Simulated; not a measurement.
## Molecular dynamics of Cl (part 1 of 2)

Cl (disordered cell, 16 atoms in the cell), computed with DFT LDA, scalar-relativistic, plane waves, PAW, no spin polarisation.

It belongs to a series of runs on one base structure; here: dynamics from the start. Figures and captions count atoms from 1; the log counts them from 0 in places.

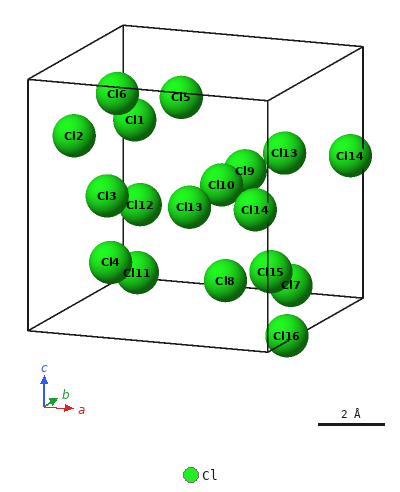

*The structure as given in the input (spheres-only view of the cell of the calculation, seen slightly off an axis; atoms are numbered from 1 in the order of the input).*

**Summary**

| quantity | value |
| --- | --- |
| outcome | finished |
| mean temperature over the second half | 1356 K |
| trajectory | 300 steps, 900 fs |
| ensemble | nvt_langevin |
| temperature in the input | 1500.0 K |
| time step | 3.0 fs |
| electrons treated | 112 |
| potential energy (free energy of the electrons) (last step) | −16702.9685 eV |
| Fermi energy (last step) | 1.015 eV |
| largest force (length of the vector) (last step) | 6.255 eV/Å |
| hardware | 1 thread of Arm Neoverse V1, 24 GiB of memory available, shared host |
| wall time | 9.2 min |
| peak memory | 0.4 GiB |

**Remarks**

The k-point mesh is coarse for a cell of this size, so the results may not be converged.

**The input**
```yaml
crystal:
  lattice:
    - [7.829735, 0.0, 0.0]
    - [0.0, 7.829735, 0.0]
    - [0.0, 0.0, 7.829735]
  atoms:
    - { symbol: Cl, position: [0.18359232, 0.6593732, 0.71251767] }
    - { symbol: Cl, position: [0.00218449, 0.48019733, 0.6724245] }
    - { symbol: Cl, position: [0.30330564, 0.06759167, 0.54788168] }
    - { symbol: Cl, position: [0.3059941, 0.09704023, 0.27703146] }
    - { symbol: Cl, position: [0.58372598, 0.13896414, 0.94823017] }
    - { symbol: Cl, position: [0.32509599, 0.11970546, 0.94547672] }
    - { symbol: Cl, position: [0.81649904, 0.70551262, 0.09828259] }
    - { symbol: Cl, position: [0.54606388, 0.69873873, 0.09564486] }
    - { symbol: Cl, position: [0.64840807, 0.64840262, 0.55198236] }
    - { symbol: Cl, position: [0.65803089, 0.37615967, 0.55555755] }
    - { symbol: Cl, position: [0.18537695, 0.68208437, 0.10023873] }
    - { symbol: Cl, position: [0.19775189, 0.68145768, 0.37191375] }
    - { symbol: Cl, position: [0.66363671, 1.02452453, 0.54278291] }
    - { symbol: Cl, position: [0.93501124, 1.03111704, 0.55429079] }
    - { symbol: Cl, position: [0.89400133, 0.29902611, 0.24686441] }
    - { symbol: Cl, position: [0.96275118, 0.29422028, -0.00095883] }
basis:
  ecutwfc: 420.0
kpoints:
  mp_grid: { grid: [1, 1, 1] }
hamiltonian:
  xc: lda
scf:
  occupations: { method: fermi_dirac, width: 0.02 }
  lower_state_search: "off"
md:
  timestep: 3.0
  n_steps: 300
  ensemble: nvt_langevin
  temperature: 1500.0
  initial_velocities: maxwell_boltzmann
  seed: 264798
  friction: 0.02
```

Run as:
```bash
dft run input.yaml --threads 1 --pin off --max-ram 3072MiB --backend cpu --events-out ev --progress --plain --runs-dir out
```

**The program's output**
```
Warning: md: disabling space-group detection — thermal motion breaks the input geometry's symmetry, so no spatial operation reduces the k-mesh or symmetrises the density; time reversal is kept, so that k and −k are solved as one point where they differ and the mesh holds both, and exact exchange and, on two spinor components, a DFT+U term hold to it where the run has them: on two components no moment then forms, and a state that bears one, which a typed moment (crystal.atoms[].spin; refused beside efield: under a hybrid functional) reaches, can lie lower, under hf by electronvolts; crystal.symmetry.detect: false (a key that needs symmetry detection or time reversal refuses this as the deck is read) with time_reversal: false beside it drops time reversal too
Engine: dft, aarch64-unknown-linux-gnu
Pseudopotentials: kind: paw
Pseudopotential: Cl, paw, valence charge 7, recommended cutoff 420 eV (normal), Cl.paw
Functional definition: SPW92
  exchange = slater_x
  correlation = pw_c
Crystal: 16 atoms, lattice volume = 480.000 Å³
Basis set: ecut = 420 eV, 9435 PW (Γ)
Bands: 72, of which v1, the nominal top of the filled ones, is band 56 counted from 1 (55 counted from 0)
Symmetry: 1 space group operations
k-points: 1
Non-local potential: Cl, projectors of the file, l = 0: 2, l = 1: 2, l = 2: 2
PAW form: soft (Blöchl's): semilocal exchange-correlation on the pseudo side does not see the compensation charge
PAW frozen core: Cl, regenerated for the run's functional, and the local potential with it (the file was generated under x = pbe(κ = 0.804, μ = 0.2195149727645171), c = pbe(β = 0.06672455060314922))
PAW one-centre angular grid: Cl, 110 points (default); XC on 64 Gauss nodes
Initial density: superposition of atomic densities (neutral atoms: chi_scale 0, normalization atom), corrected by the library's trained network
Initial wavefunctions: pseudopotential atomic-orbital guess
Functional: x = slater, c = lda
SCF iter   1: F=—  HF=-16706.258804 eV  |F-HF|=—  |Δ(HF+E_count)|=         —  Δρ=1.04e-2  dr2=5.61e-1  ethr=1.77e-3  ⟨swp⟩=8.0  Hψ=340  notcnv=0  defer=1
preconditioner: auto → Resta (q_TF=auto, 2.141 Å⁻¹)  ε∞=3.7  [insulator: Δε(μ)=1.860 eV  Ē_g=10.999 eV  σ=0.020 eV  W_gap=1.00  n_scr=80 (ndim 8)  ℏωp=17.9 eV  f_vac=0.153  D(μ)=0.00/eV (n_scr^D=0)  ε∞_Penn≈3.7]
SCF iter   2: F=—  HF=-16706.116251 eV  |F-HF|=—  |Δ(HF+E_count)|=   1.43e-1  Δρ=4.47e-3  dr2=8.23e-2  ethr=5.01e-4  ⟨swp⟩=3.0  Hψ=139  notcnv=0  defer=7
SCF iter   3: F=—  HF=-16706.093541 eV  |F-HF|=—  |Δ(HF+E_count)|=   2.27e-2  Δρ=1.51e-3  dr2=1.31e-2  ethr=7.35e-5  ⟨swp⟩=3.0  Hψ=125  notcnv=0  defer=8
SCF iter   4: F=—  HF=-16706.090273 eV  |F-HF|=—  |Δ(HF+E_count)|=   3.27e-3  Δρ=3.51e-4  dr2=1.15e-3  ethr=1.17e-5  ⟨swp⟩=2.0  Hψ=110  notcnv=0  defer=8
SCF iter   5: F=—  HF=-16706.090160 eV  |F-HF|=—  |Δ(HF+E_count)|=   1.13e-4  Δρ=1.40e-4  dr2=2.02e-4  ethr=1.03e-6  ⟨swp⟩=3.0  Hψ=117  notcnv=0  defer=8
SCF iter   6: F=—  HF=-16706.090141 eV  |F-HF|=—  |Δ(HF+E_count)|=   1.90e-5  Δρ=6.93e-5  dr2=4.58e-5  ethr=1.80e-7  ⟨swp⟩=2.0  Hψ=103  notcnv=0  defer=8
SCF iter   7: F=—  HF=-16706.090129 eV  |F-HF|=—  |Δ(HF+E_count)|=   1.25e-5  Δρ=2.41e-5  dr2=5.36e-6  ethr=4.09e-8  ⟨swp⟩=2.0  Hψ=98  notcnv=0  defer=8
SCF iter   8: F=—  HF=-16706.090834 eV  |F-HF|=—  |Δ(HF+E_count)|=   7.05e-4  Δρ=7.86e-6  dr2=5.19e-7  ethr=4.78e-9  ⟨swp⟩=2.0  Hψ=102  notcnv=0  defer=8
SCF iter   9: F=—  HF=-16706.090834 eV  |F-HF|=—  |Δ(HF+E_count)|=   1.54e-7  Δρ=3.59e-6  dr2=1.10e-7  ethr=4.63e-10  ⟨swp⟩=2.0  Hψ=102  notcnv=0  defer=8
SCF iter  10: F=-16706.090834 eV  HF=-16706.090834 eV  |F-HF|=2.71e-9  |Δ(HF+E_count)|=   3.62e-9  Δρ=1.10e-6  dr2=9.26e-9  ethr=1.43e-11  ⟨swp⟩=3.0  Hψ=279  notcnv=0
SCF 1 converged in 10 iterations: F = -16706.090834 eV  dr2 = 9.26e-9
  greatest PAW one-centre occupation: 0.910 electrons in one spin orbital (limit 2), on the Cl atom at site 3 (counted from 0), in its partial waves of l = 0
md step     0: t =     0.00 fs  T =  1406.2 K  F+E_penalty+E_count = -16706.09083391 eV  E_kin = 2.908350 eV  (10 SCF iters)
Initial density: handed on by an earlier stage of this run
Initial wavefunctions: those handed on with the density
iter 1 solved again at ethr=4.24e-5 eV; its pass at ethr=3.10e-3 eV (dr2=4.75e-2 eV) is discarded
SCF iter   1: F=—  HF=-16706.062216 eV  |F-HF|=—  |Δ(HF+E_count)|=         —  Δρ=4.32e-3  dr2=4.50e-2  ethr=4.24e-5  ⟨swp⟩=4.0  Hψ=365  notcnv=0
preconditioner: auto → Resta (q_TF=auto, 2.141 Å⁻¹)  ε∞=3.6  [insulator: Δε(μ)=1.657 eV  Ē_g=11.041 eV  σ=0.020 eV  W_gap=1.00  n_scr=80 (ndim 8)  ℏωp=17.9 eV  f_vac=0.141  D(μ)=0.00/eV (n_scr^D=0)  ε∞_Penn≈3.6]
SCF iter   2: F=—  HF=-16706.049543 eV  |F-HF|=—  |Δ(HF+E_count)|=   1.27e-2  Δρ=2.05e-3  dr2=8.54e-3  ethr=4.02e-5  ⟨swp⟩=3.0  Hψ=117  notcnv=0
SCF iter   3: F=—  HF=-16706.046903 eV  |F-HF|=—  |Δ(HF+E_count)|=   2.64e-3  Δρ=4.33e-4  dr2=1.24e-3  ethr=7.62e-6  ⟨swp⟩=3.0  Hψ=117  notcnv=0
SCF iter   4: F=—  HF=-16706.046629 eV  |F-HF|=—  |Δ(HF+E_count)|=   2.74e-4  Δρ=1.19e-4  dr2=9.50e-5  ethr=1.11e-6  ⟨swp⟩=2.0  Hψ=101  notcnv=0
SCF iter   5: F=—  HF=-16706.046602 eV  |F-HF|=—  |Δ(HF+E_count)|=   2.66e-5  Δρ=4.06e-5  dr2=1.36e-5  ethr=8.48e-8  ⟨swp⟩=3.0  Hψ=126  notcnv=0
SCF iter   6: F=—  HF=-16706.047303 eV  |F-HF|=—  |Δ(HF+E_count)|=   7.01e-4  Δρ=1.98e-5  dr2=3.50e-6  ethr=1.22e-8  ⟨swp⟩=2.0  Hψ=109  notcnv=0
SCF iter   7: F=—  HF=-16706.047303 eV  |F-HF|=—  |Δ(HF+E_count)|=   3.57e-7  Δρ=4.75e-6  dr2=1.72e-7  ethr=3.13e-9  ⟨swp⟩=2.0  Hψ=104  notcnv=0
SCF iter   8: F=—  HF=-16706.047303 eV  |F-HF|=—  |Δ(HF+E_count)|=   7.86e-8  Δρ=1.99e-6  dr2=3.34e-8  ethr=1.54e-10  ⟨swp⟩=2.0  Hψ=112  notcnv=0
SCF iter   9: F=-16706.047303 eV  HF=-16706.047303 eV  |F-HF|=8.22e-10  |Δ(HF+E_count)|=   4.12e-9  Δρ=7.24e-7  dr2=4.54e-9  ethr=1.43e-11  ⟨swp⟩=4.0  Hψ=227  notcnv=0
SCF 2 converged in 9 iterations: F = -16706.047303 eV  dr2 = 4.54e-9
  greatest PAW one-centre occupation: 0.910 electrons in one spin orbital (limit 2), on the Cl atom at site 12 (counted from 0), in its partial waves of l = 0
md step     1: t =     3.00 fs  T =  1390.4 K  F+E_penalty+E_count = -16706.04730319 eV  E_kin = 2.875512 eV  (9 SCF iters)
[... from here on the SCF iterations and repeated set-up lines of each step are left out, up to the last step ...]
md step     2: t =     6.00 fs  T =  1617.8 K  F+E_penalty+E_count = -16705.92748728 eV  E_kin = 3.345844 eV  (9 SCF iters)
md step     3: t =     9.00 fs  T =  1692.7 K  F+E_penalty+E_count = -16705.74628153 eV  E_kin = 3.500810 eV  (9 SCF iters)
md step     4: t =    12.00 fs  T =  1672.9 K  F+E_penalty+E_count = -16705.54831453 eV  E_kin = 3.459925 eV  (9 SCF iters)
md step     5: t =    15.00 fs  T =  1854.0 K  F+E_penalty+E_count = -16705.38192938 eV  E_kin = 3.834351 eV  (8 SCF iters)
md step     6: t =    18.00 fs  T =  1703.3 K  F+E_penalty+E_count = -16705.24137643 eV  E_kin = 3.522711 eV  (8 SCF iters)
md step     7: t =    21.00 fs  T =  1381.1 K  F+E_penalty+E_count = -16705.10203891 eV  E_kin = 2.856393 eV  (8 SCF iters)
md step     8: t =    24.00 fs  T =  1313.5 K  F+E_penalty+E_count = -16704.96590601 eV  E_kin = 2.716444 eV  (8 SCF iters)
md step     9: t =    27.00 fs  T =  1207.7 K  F+E_penalty+E_count = -16704.80818670 eV  E_kin = 2.497796 eV  (8 SCF iters)
md step    10: t =    30.00 fs  T =  1158.8 K  F+E_penalty+E_count = -16704.63774421 eV  E_kin = 2.396508 eV  (9 SCF iters)
md step    11: t =    33.00 fs  T =  1156.3 K  F+E_penalty+E_count = -16704.49637705 eV  E_kin = 2.391366 eV  (8 SCF iters)
md step    12: t =    36.00 fs  T =  1321.2 K  F+E_penalty+E_count = -16704.36375071 eV  E_kin = 2.732441 eV  (8 SCF iters)
md step    13: t =    39.00 fs  T =  1396.8 K  F+E_penalty+E_count = -16704.22784091 eV  E_kin = 2.888731 eV  (8 SCF iters)
md step    14: t =    42.00 fs  T =  1443.3 K  F+E_penalty+E_count = -16704.11490502 eV  E_kin = 2.984876 eV  (8 SCF iters)
md step    15: t =    45.00 fs  T =  1389.1 K  F+E_penalty+E_count = -16704.05371891 eV  E_kin = 2.872905 eV  (8 SCF iters)
md step    16: t =    48.00 fs  T =  1421.5 K  F+E_penalty+E_count = -16704.03899255 eV  E_kin = 2.939865 eV  (8 SCF iters)
md step    17: t =    51.00 fs  T =  1227.1 K  F+E_penalty+E_count = -16704.03717151 eV  E_kin = 2.537856 eV  (8 SCF iters)
md step    18: t =    54.00 fs  T =   998.1 K  F+E_penalty+E_count = -16704.04639457 eV  E_kin = 2.064163 eV  (8 SCF iters)
md step    19: t =    57.00 fs  T =   980.8 K  F+E_penalty+E_count = -16704.06729075 eV  E_kin = 2.028415 eV  (8 SCF iters)
md step    20: t =    60.00 fs  T =  1158.0 K  F+E_penalty+E_count = -16704.07850023 eV  E_kin = 2.394838 eV  (9 SCF iters)
md step    21: t =    63.00 fs  T =  1123.3 K  F+E_penalty+E_count = -16704.06675191 eV  E_kin = 2.323096 eV  (8 SCF iters)
md step    22: t =    66.00 fs  T =  1245.1 K  F+E_penalty+E_count = -16704.00608150 eV  E_kin = 2.574973 eV  (8 SCF iters)
md step    23: t =    69.00 fs  T =  1253.4 K  F+E_penalty+E_count = -16703.88102266 eV  E_kin = 2.592217 eV  (8 SCF iters)
md step    24: t =    72.00 fs  T =  1361.1 K  F+E_penalty+E_count = -16703.73728795 eV  E_kin = 2.814905 eV  (7 SCF iters)
md step    25: t =    75.00 fs  T =  1212.7 K  F+E_penalty+E_count = -16703.60510606 eV  E_kin = 2.508074 eV  (7 SCF iters)
md step    26: t =    78.00 fs  T =  1213.8 K  F+E_penalty+E_count = -16703.48884164 eV  E_kin = 2.510308 eV  (8 SCF iters)
md step    27: t =    81.00 fs  T =  1147.4 K  F+E_penalty+E_count = -16703.43748472 eV  E_kin = 2.372939 eV  (8 SCF iters)
md step    28: t =    84.00 fs  T =  1174.4 K  F+E_penalty+E_count = -16703.46685765 eV  E_kin = 2.428755 eV  (8 SCF iters)
md step    29: t =    87.00 fs  T =  1339.0 K  F+E_penalty+E_count = -16703.49338177 eV  E_kin = 2.769241 eV  (8 SCF iters)
md step    30: t =    90.00 fs  T =  1362.6 K  F+E_penalty+E_count = -16703.44912294 eV  E_kin = 2.818122 eV  (9 SCF iters)
md step    31: t =    93.00 fs  T =  1315.2 K  F+E_penalty+E_count = -16703.32596618 eV  E_kin = 2.720017 eV  (8 SCF iters)
md step    32: t =    96.00 fs  T =  1200.7 K  F+E_penalty+E_count = -16703.18101128 eV  E_kin = 2.483303 eV  (9 SCF iters)
md step    33: t =    99.00 fs  T =  1334.3 K  F+E_penalty+E_count = -16703.05616250 eV  E_kin = 2.759551 eV  (8 SCF iters)
md step    34: t =   102.00 fs  T =  1242.5 K  F+E_penalty+E_count = -16702.94484023 eV  E_kin = 2.569715 eV  (8 SCF iters)
md step    35: t =   105.00 fs  T =  1329.4 K  F+E_penalty+E_count = -16702.85917033 eV  E_kin = 2.749501 eV  (8 SCF iters)
md step    36: t =   108.00 fs  T =  1244.1 K  F+E_penalty+E_count = -16702.85790579 eV  E_kin = 2.573017 eV  (9 SCF iters)
md step    37: t =   111.00 fs  T =  1361.1 K  F+E_penalty+E_count = -16702.95726668 eV  E_kin = 2.814985 eV  (8 SCF iters)
md step    38: t =   114.00 fs  T =  1482.4 K  F+E_penalty+E_count = -16703.07944078 eV  E_kin = 3.065824 eV  (8 SCF iters)
md step    39: t =   117.00 fs  T =  1458.1 K  F+E_penalty+E_count = -16703.16984042 eV  E_kin = 3.015519 eV  (8 SCF iters)
md step    40: t =   120.00 fs  T =  1467.7 K  F+E_penalty+E_count = -16703.24712194 eV  E_kin = 3.035350 eV  (9 SCF iters)
md step    41: t =   123.00 fs  T =  1194.9 K  F+E_penalty+E_count = -16703.34060501 eV  E_kin = 2.471158 eV  (8 SCF iters)
md step    42: t =   126.00 fs  T =  1238.6 K  F+E_penalty+E_count = -16703.49692138 eV  E_kin = 2.561695 eV  (8 SCF iters)
md step    43: t =   129.00 fs  T =  1316.7 K  F+E_penalty+E_count = -16703.71053578 eV  E_kin = 2.723101 eV  (8 SCF iters)
md step    44: t =   132.00 fs  T =  1314.7 K  F+E_penalty+E_count = -16703.91639340 eV  E_kin = 2.718925 eV  (7 SCF iters)
md step    45: t =   135.00 fs  T =  1556.2 K  F+E_penalty+E_count = -16704.12899852 eV  E_kin = 3.218388 eV  (7 SCF iters)
md step    46: t =   138.00 fs  T =  1653.0 K  F+E_penalty+E_count = -16704.31960562 eV  E_kin = 3.418606 eV  (8 SCF iters)
md step    47: t =   141.00 fs  T =  1611.7 K  F+E_penalty+E_count = -16704.45060177 eV  E_kin = 3.333271 eV  (7 SCF iters)
md step    48: t =   144.00 fs  T =  1260.9 K  F+E_penalty+E_count = -16704.53434950 eV  E_kin = 2.607823 eV  (8 SCF iters)
md step    49: t =   147.00 fs  T =  1279.5 K  F+E_penalty+E_count = -16704.58749758 eV  E_kin = 2.646302 eV  (8 SCF iters)
md step    50: t =   150.00 fs  T =  1458.8 K  F+E_penalty+E_count = -16704.62013576 eV  E_kin = 3.016987 eV  (9 SCF iters)
md step    51: t =   153.00 fs  T =  1373.0 K  F+E_penalty+E_count = -16704.64100830 eV  E_kin = 2.839674 eV  (8 SCF iters)
md step    52: t =   156.00 fs  T =  1492.8 K  F+E_penalty+E_count = -16704.65104505 eV  E_kin = 3.087310 eV  (8 SCF iters)
md step    53: t =   159.00 fs  T =  1444.0 K  F+E_penalty+E_count = -16704.64790827 eV  E_kin = 2.986437 eV  (8 SCF iters)
md step    54: t =   162.00 fs  T =  1362.1 K  F+E_penalty+E_count = -16704.63381682 eV  E_kin = 2.817052 eV  (8 SCF iters)
md step    55: t =   165.00 fs  T =  1554.2 K  F+E_penalty+E_count = -16704.61249733 eV  E_kin = 3.214273 eV  (7 SCF iters)
md step    56: t =   168.00 fs  T =  1513.5 K  F+E_penalty+E_count = -16704.57920256 eV  E_kin = 3.130065 eV  (8 SCF iters)
md step    57: t =   171.00 fs  T =  1435.2 K  F+E_penalty+E_count = -16704.54499812 eV  E_kin = 2.968176 eV  (8 SCF iters)
md step    58: t =   174.00 fs  T =  1579.1 K  F+E_penalty+E_count = -16704.53054702 eV  E_kin = 3.265922 eV  (8 SCF iters)
md step    59: t =   177.00 fs  T =  1620.9 K  F+E_penalty+E_count = -16704.51366554 eV  E_kin = 3.352177 eV  (8 SCF iters)
md step    60: t =   180.00 fs  T =  1605.9 K  F+E_penalty+E_count = -16704.49483597 eV  E_kin = 3.321157 eV  (9 SCF iters)
```
